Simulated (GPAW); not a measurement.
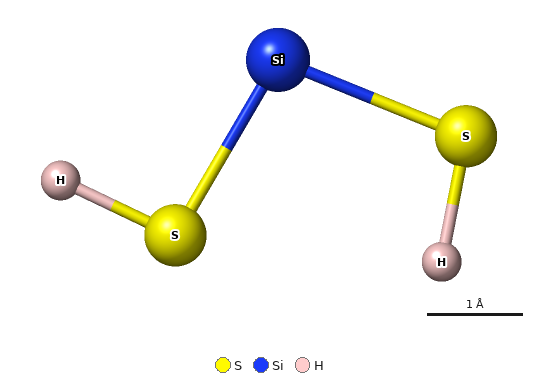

*The input geometry (ball-and-stick view, seen on its broad side).*

Bond lengths as drawn: H–S 1.34 to 1.35 Å and S–Si 2.14 to 2.15 Å.

## Run report: SiH2S2, molecular dynamics (part 1 of 2)

System: SiH2S2, SMILES S[Si]S.
Method: RPBE/dzp, scalar-relativistic datasets (GPAW 26.7.0).

The geometry comes from this level: PBE0-D4/def2-TZVP.

The input (run.py):
```python
import numpy as np
from ase import units
from ase.io import read
from ase.md.nvtberendsen import NVTBerendsen
from ase.md.velocitydistribution import MaxwellBoltzmannDistribution, Stationary, ZeroRotation
from gpaw import GPAW

# Set up the molecule
atoms = read('H2S2Si.sdf')
atoms.center(vacuum=4.5)

# Calculator
calc = GPAW(mode='lcao',
            xc='RPBE',
            maxiter=120,
            basis='dzp',
            symmetry='off',
            h=0.18,
            txt='H2S2Si.txt')
atoms.calc = calc

rng = np.random.default_rng(391)
MaxwellBoltzmannDistribution(atoms, temperature_K=100, rng=rng)
Stationary(atoms)
ZeroRotation(atoms)
dyn = NVTBerendsen(atoms, timestep=1.0 * units.fs, temperature_K=100, taut=50 * units.fs, trajectory='md.traj', logfile='-')
dyn.run(50)
```

File H2S2Si.sdf:
```

     RDKit          3D

  5  4  0  0  0  0  0  0  0  0999 V2000
   -0.6407   -1.0238   -0.5412 S   0  0  0  0  0  0  0  0  0  0  0  0
   -0.6552    0.9689    0.2378 Si  0  0  0  0  0  3  0  0  0  0  0  0
    1.4265    1.1173    0.7342 S   0  0  0  0  0  0  0  0  0  0  0  0
   -1.9547   -1.0422   -0.8251 H   0  0  0  0  0  0  0  0  0  0  0  0
    1.8741   -0.0939    0.3529 H   0  0  0  0  0  0  0  0  0  0  0  0
  2  1  2  0
  3  2  1  0
  4  1  1  0
  5  3  1  0
M  CHG  2   1   1   2  -1
M  END
$$$$
```

Hardware: 1 thread of Arm Neoverse V1, 24 GiB of memory available, shared host.

Run as:
```bash
python3 -u run.py | tee run.out
```

The program's output:
```
DeprecationWarning: Use thermalize_momenta
Time[ps]      Etot[eV]     Epot[eV]     Ekin[eV]    T[K]
0.0000         -18.4655     -18.5242       0.0586    90.7
0.0010         -18.4642     -18.5056       0.0414    64.0
0.0020         -18.4632     -18.4989       0.0357    55.2
0.0030         -18.4633     -18.5106       0.0473    73.2
0.0040         -18.4637     -18.5266       0.0629    97.3
0.0050         -18.4629     -18.5285       0.0656   101.5
0.0060         -18.4611     -18.5146       0.0535    82.8
0.0070         -18.4592     -18.4966       0.0374    57.9
0.0080         -18.4578     -18.4876       0.0298    46.1
0.0090         -18.4570     -18.4933       0.0363    56.2
0.0100         -18.4572     -18.5102       0.0530    82.0
0.0110         -18.4579     -18.5272       0.0692   107.1
0.0120         -18.4587     -18.5328       0.0742   114.8
0.0130         -18.4586     -18.5235       0.0649   100.4
0.0140         -18.4572     -18.5083       0.0511    79.0
0.0150         -18.4561     -18.5060       0.0500    77.3
0.0160         -18.4561     -18.5231       0.0670   103.6
0.0170         -18.4567     -18.5440       0.0873   135.1
0.0180         -18.4564     -18.5495       0.0932   144.1
0.0190         -18.4554     -18.5376       0.0822   127.2
0.0200         -18.4543     -18.5206       0.0663   102.5
0.0210         -18.4537     -18.5120       0.0584    90.3
0.0220         -18.4536     -18.5172       0.0636    98.4
0.0230         -18.4541     -18.5315       0.0774   119.8
0.0240         -18.4550     -18.5442       0.0893   138.1
0.0250         -18.4556     -18.5440       0.0885   136.9
0.0260         -18.4550     -18.5276       0.0726   112.3
0.0270         -18.4537     -18.5060       0.0523    80.9
0.0280         -18.4527     -18.4970       0.0442    68.5
0.0290         -18.4530     -18.5063       0.0533    82.4
0.0300         -18.4536     -18.5188       0.0651   100.8
0.0310         -18.4532     -18.5165       0.0633    98.0
0.0320         -18.4521     -18.4991       0.0470    72.7
0.0330         -18.4508     -18.4783       0.0276    42.7
0.0340         -18.4498     -18.4670       0.0172    26.6
0.0350         -18.4492     -18.4696       0.0205    31.6
0.0360         -18.4490     -18.4823       0.0333    51.5
0.0370         -18.4493     -18.4946       0.0453    70.1
0.0380         -18.4493     -18.4954       0.0462    71.4
0.0390         -18.4485     -18.4821       0.0337    52.1
0.0400         -18.4466     -18.4650       0.0184    28.5
0.0410         -18.4452     -18.4625       0.0173    26.8
0.0420         -18.4454     -18.4809       0.0355    54.9
0.0430         -18.4462     -18.5026       0.0564    87.2
0.0440         -18.4461     -18.5081       0.0620    95.9
0.0450         -18.4455     -18.4969       0.0514    79.6
0.0460         -18.4444     -18.4821       0.0376    58.2
0.0470         -18.4439     -18.4774       0.0335    51.8
0.0480         -18.4436     -18.4873       0.0437    67.6
0.0490         -18.4441     -18.5072       0.0631    97.7
0.0500         -18.4451     -18.5259       0.0808   124.9
```

Trajectory as extended XYZ (Å, eV, eV/Å), 51 frames, from step=0 to step=50:
```
5
Properties=species:S:1:pos:R:3:forces:R:3 step=0 time_fs=0.0 energy=-18.52417 temperature=90.7
S     5.8140    4.5184    4.7839    0.6717  -0.6543  -0.1077
Si    5.7995    6.5111    5.5629   -0.6519   0.5887   0.0918
S     7.8812    6.6595    6.0593    0.4337   0.6943   0.4406
H     4.5000    4.5000    4.5000   -0.7194  -0.0055  -0.1574
H     8.3288    5.4483    5.6780    0.2670  -0.6492  -0.2017
5
Properties=species:S:1:pos:R:3:forces:R:3 step=1 time_fs=1.0 energy=-18.50561 temperature=64.0
S     5.8150    4.5194    4.7849    1.2194  -0.6590   0.0101
Si    5.7987    6.5109    5.5627   -0.6285   0.6088   0.1035
S     7.8803    6.6583    6.0587    0.4894   0.5812   0.4153
H     4.5212    4.5151    4.5012   -1.2829  -0.0277  -0.2955
H     8.3273    5.4437    5.6691    0.2254  -0.5130  -0.1551
5
Properties=species:S:1:pos:R:3:forces:R:3 step=2 time_fs=2.0 energy=-18.49888 temperature=55.2
S     5.8164    4.5203    4.7860    1.4088  -0.6634   0.0558
Si    5.7976    6.5109    5.5624   -0.5991   0.6227   0.1141
S     7.8795    6.6573    6.0583    0.5844   0.3367   0.3429
H     4.5301    4.5300    4.4995   -1.4959  -0.0472  -0.3460
H     8.3279    5.4342    5.6585    0.1324  -0.2424  -0.0671
5
Properties=species:S:1:pos:R:3:forces:R:3 step=3 time_fs=3.0 energy=-18.51060 temperature=73.2
S     5.8182    4.5210    4.7870    1.1380  -0.6555   0.0023
Si    5.7964    6.5111    5.5623   -0.5665   0.6311   0.1235
S     7.8790    6.6564    6.0579    0.6902   0.0433   0.2487
H     4.5247    4.5445    4.4942   -1.2446  -0.0711  -0.3013
H     8.3298    5.4223    5.6470    0.0236   0.0631   0.0313
5
Properties=species:S:1:pos:R:3:forces:R:3 step=4 time_fs=4.0 energy=-18.52661 temperature=97.3
S     5.8203    4.5214    4.7880    0.5289  -0.6265  -0.1280
Si    5.7949    6.5115    5.5621   -0.5320   0.6335   0.1314
S     7.8786    6.6555    6.0576    0.7790  -0.2210   0.1589
H     4.5073    4.5584    4.4858   -0.6250  -0.0938  -0.1741
H     8.3318    5.4109    5.6356   -0.0705   0.3371   0.1332
5
Properties=species:S:1:pos:R:3:forces:R:3 step=5 time_fs=5.0 energy=-18.52847 temperature=101.5
S     5.8226    4.5217    4.7890   -0.1730  -0.5799  -0.2829
Si    5.7932    6.5121    5.5620   -0.4961   0.6296   0.1374
S     7.8784    6.6545    6.0574    0.8333  -0.4021   0.0933
H     4.4837    4.5714    4.4756    0.0659  -0.1359  -0.0215
H     8.3330    5.4027    5.6252   -0.1304   0.5193   0.2006
5
Properties=species:S:1:pos:R:3:forces:R:3 step=6 time_fs=6.0 energy=-18.51464 temperature=82.8
S     5.8249    4.5218    4.7900   -0.7772  -0.5261  -0.4191
Si    5.7914    6.5130    5.5619   -0.4584   0.6188   0.1414
S     7.8785    6.6534    6.0572    0.8455  -0.4750   0.0623
H     4.4605    4.5830    4.4648    0.6360  -0.1868   0.1033
H     8.3327    5.3994    5.6164   -0.1530   0.5923   0.2276
5
Properties=species:S:1:pos:R:3:forces:R:3 step=7 time_fs=7.0 energy=-18.49664 temperature=57.9
S     5.8269    4.5217    4.7907   -1.1997  -0.4742  -0.5168
Si    5.7894    6.5141    5.5619   -0.4182   0.6017   0.1436
S     7.8788    6.6521    6.0569    0.8137  -0.4328   0.0701
H     4.4432    4.5927    4.4548    1.0377  -0.2340   0.2032
H     8.3308    5.4017    5.6097   -0.1406   0.5592   0.2209
5
Properties=species:S:1:pos:R:3:forces:R:3 step=8 time_fs=8.0 energy=-18.48755 temperature=46.1
S     5.8286    4.5215    4.7913   -1.4167  -0.4301  -0.5686
Si    5.7873    6.5153    5.5619   -0.3741   0.5787   0.1444
S     7.8794    6.6508    6.0567    0.7385  -0.2778   0.1175
H     4.4356    4.6003    4.4465    1.2250  -0.2628   0.2569
H     8.3274    5.4094    5.6047   -0.0964   0.4217   0.1730
5
Properties=species:S:1:pos:R:3:forces:R:3 step=9 time_fs=9.0 energy=-18.49333 temperature=56.2
S     5.8298    4.5212    4.7918   -1.4267  -0.3977  -0.5709
Si    5.7849    6.5168    5.5619   -0.3254   0.5504   0.1441
S     7.8802    6.6493    6.0566    0.6249  -0.0252   0.2007
H     4.4396    4.6054    4.4403    1.2135  -0.2771   0.2605
H     8.3228    5.4211    5.6011   -0.0241   0.1893   0.0899
5
Properties=species:S:1:pos:R:3:forces:R:3 step=10 time_fs=10.0 energy=-18.51020 temperature=82.0
S     5.8306    4.5207    4.7921   -1.2239  -0.3791  -0.5188
Si    5.7825    6.5185    5.5620   -0.2722   0.5173   0.1431
S     7.8812    6.6477    6.0564    0.4857   0.2860   0.3072
H     4.4551    4.6077    4.4363    0.9942  -0.2703   0.2102
H     8.3178    5.4347    5.5982    0.0790  -0.1069  -0.0198
5
Properties=species:S:1:pos:R:3:forces:R:3 step=11 time_fs=11.0 energy=-18.52717 temperature=107.1
S     5.8311    4.5201    4.7922   -0.8059  -0.3742  -0.4077
Si    5.7799    6.5204    5.5621   -0.2161   0.4797   0.1409
S     7.8824    6.6463    6.0564    0.3447   0.5862   0.4114
H     4.4801    4.6074    4.4341    0.5645  -0.2447   0.1096
H     8.3135    5.4472    5.5948    0.1764  -0.3980  -0.1315
5
Properties=species:S:1:pos:R:3:forces:R:3 step=12 time_fs=12.0 energy=-18.53283 temperature=114.8
S     5.8313    4.5194    4.7921   -0.1994  -0.3793  -0.2386
Si    5.7773    6.5224    5.5623   -0.1590   0.4378   0.1372
S     7.8836    6.6451    6.0565    0.2318   0.7909   0.4810
H     4.5103    4.6047    4.4327   -0.0549  -0.2107  -0.0512
H     8.3107    5.4558    5.5899    0.2391  -0.5984  -0.2064
5
Properties=species:S:1:pos:R:3:forces:R:3 step=13 time_fs=13.0 energy=-18.52346 temperature=100.4
S     5.8314    4.5186    4.7920    0.4902  -0.3859  -0.0352
Si    5.7746    6.5246    5.5625   -0.1034   0.3921   0.1316
S     7.8849    6.6440    6.0567    0.1721   0.8317   0.4881
H     4.5398    4.5999    4.4306   -0.7444  -0.1672  -0.2445
H     8.3102    5.4586    5.5828    0.2426  -0.6291  -0.2236
5
Properties=species:S:1:pos:R:3:forces:R:3 step=14 time_fs=14.0 energy=-18.50828 temperature=79.0
S     5.8317    4.5177    4.7919    1.0529  -0.3780   0.1449
Si    5.7718    6.5269    5.5628   -0.0512   0.3431   0.1237
S     7.8863    6.6433    6.0570    0.1699   0.6976   0.4252
H     4.5621    4.5933    4.4259   -1.3247  -0.1286  -0.4044
H     8.3118    5.4553    5.5733    0.1885  -0.4812  -0.1618
5
Properties=species:S:1:pos:R:3:forces:R:3 step=15 time_fs=15.0 energy=-18.50603 temperature=77.3
S     5.8323    4.5166    4.7918    1.2460  -0.3431   0.2271
Si    5.7691    6.5293    5.5630   -0.0038   0.2917   0.1136
S     7.8877    6.6427    6.0575    0.2077   0.4406   0.3101
H     4.5717    4.5855    4.4171   -1.5093  -0.1122  -0.4705
H     8.3152    5.4473    5.5620    0.0944  -0.2169  -0.0613
5
Properties=species:S:1:pos:R:3:forces:R:3 step=16 time_fs=16.0 energy=-18.52307 temperature=103.6
S     5.8333    4.5154    4.7918    0.9737  -0.2824   0.1720
Si    5.7663    6.5318    5.5634    0.0384   0.2388   0.1016
S     7.8892    6.6422    6.0581    0.2575   0.1422   0.1749
H     4.5668    4.5764    4.4035   -1.2414  -0.1101  -0.3936
H     8.3194    5.4370    5.5499   -0.0136   0.0648   0.0550
5
Properties=species:S:1:pos:R:3:forces:R:3 step=17 time_fs=17.0 energy=-18.54399 temperature=135.1
S     5.8346    4.5142    4.7918    0.3709  -0.2125   0.0088
Si    5.7636    6.5344    5.5637    0.0759   0.1852   0.0880
S     7.8907    6.6418    6.0587    0.2958  -0.1257   0.0489
H     4.5500    4.5662    4.3860   -0.6427  -0.1262  -0.2107
H     8.3235    5.4273    5.5381   -0.1030   0.3231   0.1737
5
Properties=species:S:1:pos:R:3:forces:R:3 step=18 time_fs=18.0 energy=-18.54953 temperature=144.1
S     5.8359    4.5129    4.7918   -0.3140  -0.1524  -0.1917
Si    5.7608    6.5371    5.5641    0.1096   0.1313   0.0731
S     7.8924    6.6414    6.0593    0.3072  -0.3127  -0.0453
H     4.5271    4.5547    4.3663    0.0549  -0.1367   0.0153
H     8.3265    5.4206    5.5277   -0.1671   0.5061   0.2589
5
Properties=species:S:1:pos:R:3:forces:R:3 step=19 time_fs=19.0 energy=-18.53761 temperature=127.2
S     5.8372    4.5115    4.7918   -0.8863  -0.1098  -0.3659
Si    5.7581    6.5398    5.5644    0.1409   0.0770   0.0572
S     7.8941    6.6409    6.0599    0.2844  -0.3934  -0.0955
H     4.5048    4.5418    4.3465    0.6297  -0.1261   0.2205
H     8.3280    5.4187    5.5197   -0.1941   0.5850   0.2928
5
Properties=species:S:1:pos:R:3:forces:R:3 step=20 time_fs=20.0 energy=-18.52060 temperature=102.5
S     5.8382    4.5101    4.7916   -1.2619  -0.0848  -0.4835
Si    5.7555    6.5425    5.5648    0.1712   0.0224   0.0407
S     7.8959    6.6402    6.0604    0.2247  -0.3590  -0.0966
H     4.4887    4.5278    4.3288    1.0185  -0.0952   0.3718
H     8.3277    5.4223    5.5143   -0.1832   0.5476   0.2736
5
Properties=species:S:1:pos:R:3:forces:R:3 step=21 time_fs=21.0 energy=-18.51203 temperature=90.3
S     5.8389    4.5087    4.7913   -1.4251  -0.0721  -0.5343
Si    5.7530    6.5452    5.5652    0.2018  -0.0320   0.0240
S     7.8978    6.6395    6.0609    0.1289  -0.2136  -0.0485
H     4.4823    4.5127    4.3143    1.1934  -0.0640   0.4519
H     8.3257    5.4311    5.5113   -0.1340   0.3956   0.2078
5
Properties=species:S:1:pos:R:3:forces:R:3 step=22 time_fs=22.0 energy=-18.51721 temperature=98.4
S     5.8391    4.5072    4.7908   -1.3815  -0.0648  -0.5154
Si    5.7505    6.5479    5.5656    0.2330  -0.0849   0.0078
S     7.8997    6.6386    6.0614    0.0030   0.0243   0.0421
H     4.4874    4.4970    4.3040    1.1574  -0.0283   0.4661
H     8.3225    5.4437    5.5101   -0.0549   0.1535   0.1011
5
Properties=species:S:1:pos:R:3:forces:R:3 step=23 time_fs=23.0 energy=-18.53147 temperature=119.8
S     5.8389    4.5058    4.7902   -1.1320  -0.0556  -0.4219
Si    5.7481    6.5506    5.5660    0.2647  -0.1356  -0.0071
S     7.9016    6.6378    6.0619   -0.1408   0.3136   0.1585
H     4.5037    4.4811    4.2980    0.9346   0.0151   0.4068
H     8.3188    5.4577    5.5096    0.0313  -0.1330  -0.0244
5
Properties=species:S:1:pos:R:3:forces:R:3 step=24 time_fs=24.0 energy=-18.54423 temperature=138.1
S     5.8383    4.5043    4.7894   -0.6774  -0.0373  -0.2495
Si    5.7457    6.5532    5.5664    0.2962  -0.1841  -0.0212
S     7.9035    6.6371    6.0625   -0.2803   0.5888   0.2709
H     4.5290    4.4653    4.2956    0.5048   0.0355   0.2563
H     8.3155    5.4704    5.5087    0.1193  -0.4124  -0.1539
```

Run time: the GPAW run behind this (5 atoms in its input) needed 4.1 min on one thread of Arm Neoverse V1. The machine was shared, so the time is rough.
